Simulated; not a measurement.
# TeMoS (2H monolayer): the gap up the ladder of methods

Aim: the gap of TeMoS (2H monolayer) at several levels of theory on one structure, with the time that each takes.

Program: an electronic-structure code. Level of theory: density functionals, hybrids and G0W0, plane waves, PAW. Results are calculated unless marked as measured.

## (1) Starting point

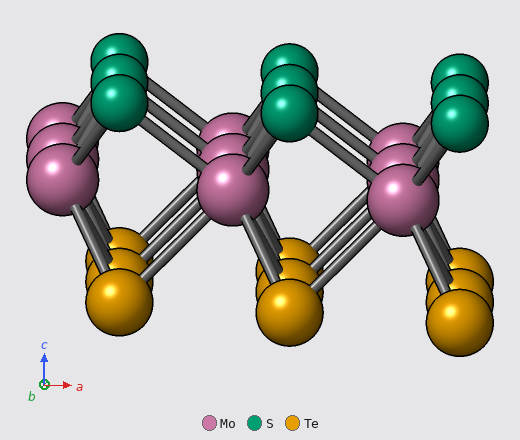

The cell as given, nearly edge on (molybdenum pink, sulfur teal, tellurium orange). 3×3×1 cells are drawn.

The cell holds 3 atoms: 1 Mo, 1 S and 1 Te. Cell: a = 3.327 Å, b = 3.327 Å, c = 30.000 Å, α = 90.0°, β = 90.0°, γ = 120.0°. Vacuum lies along c.

The structure was relaxed with PBE-D3(BJ). At the settings of the band run the largest force is still 0.12 eV/Å. The runs that relaxed it are not among those shown. Spin-orbit coupling is left out unless a step names it. The Coulomb interaction is cut off across the vacuum.

## (2) PBE on the 6×6×1 mesh

Levels along a band path, at the cheap level, show where the edges lie and whether the meshes to come will hold them.

This step: DFT, PBE, plane waves, PAW; PAW set soft_1.

The input, input.yaml:

```yaml
crystal:
  lattice:
    - [3.3267677371, 0.0, 0.0]
    - [-1.6633838686, 2.8810653728, 0.0]
    - [0.0, 0.0, 30.0]
  atoms:
    - { symbol: Mo, position: [0.3333333333, 0.6666666667, 0.5072025434] }
    - { symbol: S, position: [0.6666666667, 0.3333333333, 0.5565121321] }
    - { symbol: Te, position: [0.6666666667, 0.3333333333, 0.4434878679] }
  periodic: [true, true, false]
kpoints:
  mp_grid: { grid: [6, 6, 1] }
  band_path:
    path:
      - [0, 0, 0]
      - [0.5, 0, 0]
      - [0.3333333333333, 0.3333333333333, 0]
      - [0, 0, 0]
    npoints: 10
hamiltonian:
  xc: pbe
  pseudopotentials: { kind: paw, paw: { folder: soft_1 } }
scf:
  occupations: { method: fermi_dirac, width: 0.02 }
  n_extra_bands: 5
output:
  eigenvalues: true
  forces: true
  stress: true
  write_density: true
  write_potential: true
  elf: true
  volumetric_format: npy
```

Started as:

```
$ dft run input.yaml --threads 8 --pin off --max-ram 17510MiB --backend cpu --events-out ev --progress --plain --runs-dir out
```

Numbers of over 12 decimals in the logs are rounded to 6 here.

The program printed:

```text
scf.n_extra_bands = 5 over 18 filled bands (N_el = 36.0): the run solves 23 bands
Engine: dft, aarch64-unknown-linux-gnu
Pseudopotentials: kind: paw
Pseudopotential: Mo, paw, valence charge 14, recommended cutoff 420 eV (normal), soft_1/Mo.paw
Pseudopotential: S, paw, valence charge 6, recommended cutoff 420 eV (normal), soft_1/S.paw
Pseudopotential: Te, paw, valence charge 16, recommended cutoff 420 eV (normal), soft_1/Te.paw
Functional definition: PBE
  parameter kappa = 0.804
  parameter beta = 0.066725
  exchange = pbe_x(kappa = kappa, mu = beta*pi^2/3)
  correlation = pbe_c(beta = beta)
Crystal: 3 atoms, lattice volume = 287.539 Å³
Basis set: ecut = 420 eV, 5705 PW (Γ), exchange–correlation on 48×48×432 points (8 copies of the dense FFT grid, shifted against one another)
Bands: 23, of which v1, the nominal top of the filled ones, is band 18 counted from 1 (17 counted from 0)
Symmetry: 6 space group operations
Space group: P3m1 (ITA 156), of the structure as read, at distance tolerance 6.6e-5 Å
k-points: 7 of 36 (time reversal used)
Non-local potential: Mo, projectors of the file, l = 0: 3, l = 1: 2, l = 2: 2, l = 3: 1
Non-local potential: S, projectors of the file, l = 0: 2, l = 1: 2, l = 2: 1
Non-local potential: Te, projectors of the file, l = 0: 2, l = 1: 2, l = 2: 2, l = 3: 1
PAW form: soft (Blöchl's): semilocal exchange-correlation on the pseudo side does not see the compensation charge
PAW one-centre angular grid: Mo, 590 points (default); XC on 64 Gauss nodes
PAW one-centre angular grid: S, 110 points (default); XC on 64 Gauss nodes
PAW one-centre angular grid: Te, 590 points (default); XC on 64 Gauss nodes
Initial density: superposition of atomic densities (neutral atoms: chi_scale 0, normalization atom)
Initial wavefunctions: pseudopotential atomic-orbital guess
Functional: x = pbe(κ = 0.804, μ = 0.219515), c = pbe(β = 0.066725)
SCF iter   1: F=—  HF=-12840.833526 eV  |F-HF|=—  |Δ(HF+E_count)|=         —  Δρ=3.16e-2  dr2=5.44e0  ethr=3.10e-3  ⟨swp⟩=18.3  Hψ=1573  notcnv=0
preconditioner: auto → Resta (q_TF=auto, 1.930 Å⁻¹)  ε∞=2.2  [insulator: Δε(μ)=1.600 eV  Ē_g=8.643 eV  σ=0.020 eV  W_gap=1.00  n_scr=18 (ndim 8)  ℏωp=9.3 eV  f_vac=0.747  D(μ)=0.00/eV (n_scr^D=0)  ε∞_Penn≈2.2  vacuum switching on, ρ_ref=5.4e-3 e/Å³]
SCF iter   2: F=—  HF=-12840.528659 eV  |F-HF|=—  |Δ(HF+E_count)|=   3.05e-1  Δρ=2.36e-2  dr2=8.36e0  ethr=3.10e-3  ⟨swp⟩=5.3  Hψ=493  notcnv=0  defer=8
SCF iter   3: F=—  HF=-12839.770175 eV  |F-HF|=—  |Δ(HF+E_count)|=   7.58e-1  Δρ=9.53e-3  dr2=7.60e-1  ethr=3.10e-3  ⟨swp⟩=4.9  Hψ=423  notcnv=0  defer=3
SCF iter   4: F=—  HF=-12839.729508 eV  |F-HF|=—  |Δ(HF+E_count)|=   4.07e-2  Δρ=7.37e-3  dr2=4.84e-1  ethr=2.11e-3  ⟨swp⟩=3.4  Hψ=260  notcnv=0  defer=6
SCF iter   5: F=—  HF=-12839.683986 eV  |F-HF|=—  |Δ(HF+E_count)|=   4.55e-2  Δρ=2.47e-3  dr2=1.20e-2  ethr=1.34e-3  ⟨swp⟩=3.3  Hψ=231  notcnv=0  defer=6
SCF iter   6: F=—  HF=-12839.687915 eV  |F-HF|=—  |Δ(HF+E_count)|=   3.93e-3  Δρ=1.15e-3  dr2=4.63e-3  ethr=3.32e-5  ⟨swp⟩=3.6  Hψ=446  notcnv=0  defer=7
SCF iter   7: F=—  HF=-12839.687397 eV  |F-HF|=—  |Δ(HF+E_count)|=   5.18e-4  Δρ=5.49e-4  dr2=1.38e-3  ethr=1.29e-5  ⟨swp⟩=2.9  Hψ=323  notcnv=0  defer=7
SCF iter   8: F=—  HF=-12839.687182 eV  |F-HF|=—  |Δ(HF+E_count)|=   2.15e-4  Δρ=1.88e-4  dr2=1.44e-4  ethr=3.83e-6  ⟨swp⟩=3.0  Hψ=267  notcnv=0  defer=7
SCF iter   9: F=—  HF=-12839.687156 eV  |F-HF|=—  |Δ(HF+E_count)|=   2.59e-5  Δρ=5.60e-5  dr2=1.88e-5  ethr=4.01e-7  ⟨swp⟩=3.1  Hψ=301  notcnv=0  defer=7
SCF iter  10: F=—  HF=-12839.687129 eV  |F-HF|=—  |Δ(HF+E_count)|=   2.64e-5  Δρ=9.41e-6  dr2=2.42e-7  ethr=5.22e-8  ⟨swp⟩=3.0  Hψ=321  notcnv=0  defer=7
SCF iter  11: F=-12839.687129 eV  HF=-12839.687129 eV  |F-HF|=2.28e-8  |Δ(HF+E_count)|=   5.18e-8  Δρ=3.05e-6  dr2=3.51e-8  ethr=2.78e-10  ⟨swp⟩=29.3  Hψ=1898  notcnv=0
SCF 1 converged in 11 iterations: F = -12839.687129 eV  dr2 = 3.51e-8
[...]
NSCF: frozen V_eff on 31 k-points
SCF converged after 11 iterations
Free energy (F): -12839.687129 eV
Harris-Foulkes:  -12839.687129 eV  (|F-HF|=2.28e-8)
Internal energy: -12839.687129 eV  (E = F + TS)
E sigma→0 (E₀):  -12839.687129 eV
Fermi energy:    -4.587463 eV
--- Per-component energies (eV) ---
  E_band       = -973.714573
  E_kinetic    = 701.012337
  E_local      = -74984.184462  (includes V_loc(G=0)·N_el)
  E_nonlocal   = 249.826536
  E_hartree    = 37015.386733
  E_xc         = -387.704325
  E_vxc        = -404.548495  (∫ρ·V_xc dr)
  E_paw        = -8492.454188  (= ΣΔE_a)
  E_vpaw       = -566.590791  (= ΣTr[D̂ρ^β])
  E_aug_tail   = 0.000137  (compensation charges beyond the density's cutoff)
  E_ewald      = 33058.430103
  E_smearing   = -0.000000  (= −TS)
  E_closure    = 0.000000  (closes the sum)
  Σ components = -12839.687129   (vs F -12839.687129, Δ=0.00e0)
--- Forces (eV/Å), atoms counted from 1 ---
  atom   1  Mo     0.00000000    -0.00000000     0.01735827
  atom   2  S      0.00000000     0.00000000     0.10744048
  atom   3  Te    -0.00000000     0.00000000    -0.12479212
  max |Σ_I F_I| component: 6.63e-6 eV/Å
--- 2D stress c σ (N/m, compression-positive) ---
        1.875256       0.000000       0.000000
        0.000000       1.875256       0.000000
        0.000000       0.000000       0.000000
  P = ½ c Tr σ = 1.8753 N/m
--- Band table (eV; the first three rows and the last of 7) ---
  k-point 0: bands = [... 14 lower, -7.7581, -6.0838, -6.0838, -5.1650, -2.5543 (-2.5543°), -2.5543 (-2.5543°), -1.4222, -1.4222, ... 1 higher]
  k-point 1: bands = [... 14 lower, -7.6786, -6.6325, -6.2976, -5.3851, -3.2158, -2.7010, -2.5839, -1.6844, ... 1 higher]
  k-point 2: bands = [... 14 lower, -7.9680, -7.1850, -6.0797, -5.9947, -3.7674, -3.2643, -2.1288, -1.4131, ... 1 higher]
  k-point 6: bands = [... 14 lower, -8.5798, -8.3232, -7.2642, -5.4851, -3.9721, -3.0128, -2.2489, -0.8917, ... 1 higher]
  ° read free of the cell's end (the report's vacuum.weakly_bound_levels)
```

The job ended after 4.5 s (8 threads of Arm Neoverse N1, shared host; peak memory 0.68 GiB; 30 s of CPU time).

Numbers from this step:

```yaml
filled_bands: 18
gap: 1.165 eV
valence_top_at: Γ
conduction_bottom_at: k = (0.200, 0.200, 0.000)
least_direct_gap: 1.513 eV
cell_height: 30 Å
thickness_between_outer_atoms: 3.391 Å
ionisation_potential_top_face: 5.910 eV
electron_affinity_top_face: 4.745 eV
```

The gap is indirect, with the least direct gap 0.35 eV higher.

## (3) PBE+SOC on the 6×6×1 mesh

Spin-orbit coupling can split or shift the edges; a non-collinear run measures by how much.

This step: DFT, PBE with spin-orbit coupling, plane waves, PAW; PAW set soft_1.

The input, input.yaml:

```yaml
crystal:
  lattice:
    - [3.3267677371, 0.0, 0.0]
    - [-1.6633838686, 2.8810653728, 0.0]
    - [0.0, 0.0, 30.0]
  atoms:
    - { symbol: Mo, position: [0.3333333333, 0.6666666667, 0.5072025434] }
    - { symbol: S, position: [0.6666666667, 0.3333333333, 0.5565121321] }
    - { symbol: Te, position: [0.6666666667, 0.3333333333, 0.4434878679] }
  periodic: [true, true, false]
kpoints:
  mp_grid: { grid: [6, 6, 1] }
  band_path:
    path:
      - [0.0, 0.0, 0.0]
      - [0.5, 0.0, 0.0]
      - [0.3333333333, 0.3333333333, 0.0]
      - [0.2, 0.2, 0.0]
    npoints: 1
hamiltonian:
  xc: pbe
  pseudopotentials: { kind: paw_fr, paw: { folder: soft_1 } }
scf:
  occupations: { method: fermi_dirac, width: 0.02 }
  n_extra_bands: 10
magnetization:
  noncollinear: true
  spin_orbit: true
output:
  eigenvalues: true
  forces: true
  stress: true
```

The program printed:

```text
[...]
non-collinear run that drives no moment, with spin-orbit: no starting moment large enough to seed its density (crystal.atoms[].spin), no starting occupations that ask for one, no magnetisation constraint and no magnetic field, so the semilocal B_xc is pinned to zero
Crystal: 3 atoms, lattice volume = 287.539 Å³
Basis set: ecut = 420 eV, 5705 PW (Γ), exchange–correlation on 48×48×432 points (8 copies of the dense FFT grid, shifted against one another)
Bands: 46, of which v1, the nominal top of the filled ones, is band 36 counted from 1 (35 counted from 0)
Symmetry: 6 space group operations + 6 with time reversal
[...]
k-points: 7 of 36 (time reversal used)
Projection manifold: j_resolved (fully-relativistic pseudo-atomic orbitals)
[...]
atom   1  Mo     0.00000000    -0.00000000     0.03061494
  atom   2  S      0.00000000     0.00000000     0.10768199
  atom   3  Te    -0.00000000     0.00000000    -0.13830338
  max |Σ_I F_I| component: 6.44e-6 eV/Å
--- 2D stress c σ (N/m, compression-positive) ---
        1.912014       0.000000       0.000000
        0.000000       1.912014       0.000000
        0.000000       0.000000       0.000000
  P = ½ c Tr σ = 1.9120 N/m
--- Band table (eV; the first three rows and the last of 7) ---
  k-point 0: bands = [... 32 lower, -6.0092, -6.0092, -5.1544, -5.1544, -2.5757 (-2.5757°), -2.5757 (-2.5757°), -2.5287 (-2.5287°), -2.5287 (-2.5287°), ... 6 higher]
  k-point 1: bands = [... 32 lower, -6.2911, -6.2365, -5.3982, -5.3591, -3.2470, -3.2330, -2.7375, -2.6842, ... 6 higher]
  k-point 2: bands = [... 32 lower, -6.0984, -6.0711, -5.9734, -5.9519, -3.7807, -3.7359, -3.2635, -3.2554, ... 6 higher]
  k-point 6: bands = [... 32 lower, -7.2649, -7.2482, -5.5667, -5.3818, -3.9804, -3.9533, -3.0049, -2.9995, ... 6 higher]
  ° read free of the cell's end (the report's vacuum.weakly_bound_levels)
[key lines of the parts left out:]
SCF converged after 11 iterations
Magnetization: |M| = 0.0000 μB,  M = (+0.0000, +0.0000, +0.0000) μB
Free energy (F): -12843.568562 eV
Fermi energy:    -4.583938 eV
```

Elapsed: 11 s, on 8 threads; peak memory 1.6 GiB; 81 s of CPU time.

This step gave:

```yaml
gap: 1.151 eV
valence_top_at: Γ
conduction_bottom_at: k = (0.200, 0.200, 0.000)
least_direct_gap: 1.401 eV
cell_height: 30 Å
thickness_between_outer_atoms: 3.391 Å
ionisation_potential_top_face: 5.904 eV
electron_affinity_top_face: 4.753 eV
```

The gap stands −0.01 eV against PBE.

## (4) HSE06 on the 6×6×1 mesh

The screened hybrid is the usual rung above semilocal functionals: a quarter of exact exchange, cut off beyond a few ångström.

This step: DFT, HSE06, plane waves, PAW; PAW set soft_1.

input.yaml, the sections that differ from step 3:

```yaml
hamiltonian:
  xc: hse06
  pseudopotentials: { kind: paw, paw: { folder: soft_1 } }
scf:
  occupations: { method: fixed }
  n_extra_bands: 5
output:
  eigenvalues: true
# crystal, kpoints: as in step 3
# magnetization: removed
```

The program printed:

```text
[...]
davidson cushion auto → on  (no smearing: the cushion is to keep the highest requested band from converging to the state above it; pin scf.eigensolver.cushion to override)
Crystal: 3 atoms, lattice volume = 287.539 Å³
Basis set: ecut = 420 eV, 5705 PW (Γ)
Bands: 23, of which v1, the nominal top of the filled ones, is band 18 counted from 1 (17 counted from 0)
[... 1 set-up line as in the run before ...]
[...]
k-points: 7 of 36 (time reversal used)
[...]
k-point 0: bands = [... 14 lower, -8.4895, -6.5929, -6.5929, -5.5772, -2.2585, -2.2585, -1.3138, -1.1175, ... 1 higher]
  k-point 1: bands = [... 14 lower, -8.4333, -7.2001, -6.8437, -5.8540, -3.0438, -2.4030, -2.3335, -1.3572, ... 1 higher]
  k-point 2: bands = [... 14 lower, -8.7450, -7.8576, -6.6279, -6.5254, -3.6348, -3.1029, -1.7823, -1.0027, ... 1 higher]
  k-point 6: bands = [... 14 lower, -9.4640, -9.1461, -7.9895, -5.8700, -3.8954, -2.8060, -1.9395, -0.3787, ... 1 higher]
  the weakly bound empty levels are not read free of the cell's end (exact_exchange)
[key lines of the parts left out:]
Free energy (F): -12846.581794 eV
Fermi energy:    -5.577158 eV
```

Elapsed: 59 s, on 8 threads; peak memory 4 GiB; 7 min of CPU time.

This step gave:

```
gap                             : 1.656 eV
valence top at                  : Γ
conduction bottom at            : k = (0.200, 0.200, 0.000)
least direct gap                : 1.975 eV
ionisation potential (top face) : 6.382 eV
electron affinity (top face)    : 4.726 eV
```

The gap stands +0.49 eV against PBE.

## (5) G0W0@PBE, 6×6×1 mesh, 342 empty bands, screening to 65 eV, PAW set soft_1 files

G0W0 replaces the xc potential by the self-energy, built once from these orbitals. Only a window of levels is corrected, while the sums run over the empty bands that the input names. This step takes PAW set soft_1 files.

This step: G0W0 on PBE, plane waves, PAW; PAW set soft_1.

The input, input.yaml:

```yaml
crystal:
  lattice:
    - [3.3267677371, 0.0, 0.0]
    - [-1.6633838686, 2.8810653728, 0.0]
    - [0.0, 0.0, 30.0]
  atoms:
    - { symbol: Mo, position: [0.3333333333, 0.6666666667, 0.5072025434] }
    - { symbol: S, position: [0.6666666667, 0.3333333333, 0.5565121321] }
    - { symbol: Te, position: [0.6666666667, 0.3333333333, 0.4434878679] }
  periodic: [true, true, false]
kpoints:
  mp_grid: { grid: [6, 6, 1] }
hamiltonian:
  xc: pbe
  pseudopotentials: { kind: paw, paw: { folder: soft_1 } }
scf:
  occupations: { method: fixed }
  convergence: { dr2_threshold: 1.0e-10 }
gw:
  n_empty_bands: 342
  ecut_chi: 65.0
  qp_bands: [v2, c2]
  qp_kpoints: band_edges
  screening: { model: contour_deformation }
```

The program printed:

```text
[...]
Crystal: 3 atoms, lattice volume = 287.539 Å³
Basis set: ecut = 420 eV, 5705 PW (Γ)
Bands: 22, of which v1, the nominal top of the filled ones, is band 18 counted from 1 (17 counted from 0)
[... 1 set-up line as in the run before ...]
[...]
k-points: 7 of 36 (time reversal used)
[...]
1    20     -2.7007   -13.4884    -4.0626   -18.2193  0.7007    -2.0121    -2.0324  root
[...]
6    17     -7.2639   -18.9567     2.3264   -16.4870  0.6907    -7.4071    -7.4071  root
     6    18     -5.4848   -18.3487     0.4605   -17.9959  0.7058    -5.3774    -5.3771  root
     6    19     -3.9718   -15.6444    -3.6681   -20.0433  0.6977    -3.2203    -3.2411  root
     6    20     -3.0125   -13.4175    -3.8933   -17.9715  0.7081    -2.3321    -2.3518  root
[key lines of the parts left out:]
SCF converged after 15 iterations
Free energy (F): -12839.687146 eV
Fermi energy:    -5.164679 eV
```

It took 2.5 min on 8 threads; peak memory 4.6 GiB.

This step gave:

* bands summed: 360
* plane waves in the screening matrix: 327
* G0W0 gap on the mesh: 1.811 eV
* k of the valence top: 0, 0, 0
* k of the conduction bottom: 0.1667, 0.1667, 0
* starting gap on the mesh: 1.193 eV
* least direct G0W0 gap on the computed points: 2.136 eV

The gap on the mesh goes from 1.19 eV to 1.81 eV, a correction of +0.62 eV. Between the two edge states, bare exchange in place of the xc potential would open the gap by 4.91 eV, and correlation takes back 4.30 eV. The start differs from the 1.16 eV found before because this mesh misses an edge.

## (6) All levels together

Times are wall times on 8 threads of Arm Neoverse N1, shared host, good to a factor of about two. G0W0 rows are gaps on the mesh, lowered by the amount that the mesh misses the start's edges, a rough step that assumes the same correction there, and left as they are where G0W0 moved an edge. Each GW time includes its own self-consistent start, and the row with a band path holds that path's cost.

| level | mesh | empty bands, cutoff | gap (eV) | least direct gap (eV) | time |
| --- | --- | --- | --- | --- | --- |
| PBE | 6×6×1 | - | 1.16 | 1.51 | 4.5 s |
| PBE+SOC | 6×6×1 | - | 1.15 | 1.40 | 11 s |
| HSE06 | 6×6×1 | - | 1.66 | 1.97 | 59 s |
| G0W0@PBE | 6×6×1 | 342, 65 eV | 1.78 | - | 2.5 min |

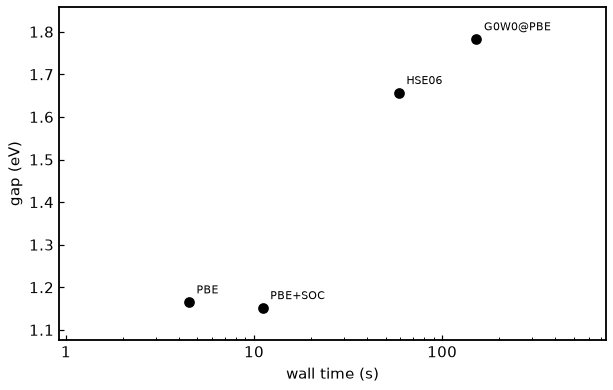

Gap against wall time for each level.

## (7) What came out

| Quantity | Value |
| --- | --- |
| PBE | 1.16 eV |
| PBE+SOC | 1.15 eV |
| HSE06 | 1.66 eV |
| G0W0@PBE | 1.78 eV (360 bands) |
| how G0W0 is read | gap on the mesh, lowered by the amount that the mesh misses the start's edges, a rough step that assumes the same correction there |
| known limits | not at the basis limit; coarse mesh for a sheet; no spin-orbit coupling |

What this shows: The lowest rung within 0.25 eV of G0W0@PBE is HSE06 (1.66 eV). Of the functionals, HSE06 lies nearest G0W0@PBE (−0.13 eV), at 0.39 times its time. Spin-orbit coupling changes the PBE gap by −0.01 eV; only rows marked SOC hold it. Bands and cutoff are finite, so the gap is not at the basis limit. The miss can reach some tenths of an eV and take either sign; the mesh is an error of its own. The mesh in the plane is coarse for a sheet; gap and any exciton binding can still move on denser ones.

[Paths, hosts, dates, memory and timing lines, banners, echoed tables and standing remarks are left out of the program output.]

[Logs are printed without paths, hosts, clocks, repeated set-up lines and the standing remarks that a program may print on its own settings, such as how far it seeks lower states.]

[Runs of the session that timed out or met a known fault of the program may be left out.]

[Cells called generated may have been cut or substituted from an entry of the Crystallography Open Database or the Materials Project.]

[Hosts, paths, dates, database ids (printed as entryN), source tags and the programs' standing remarks are cut or masked in the printed files.]
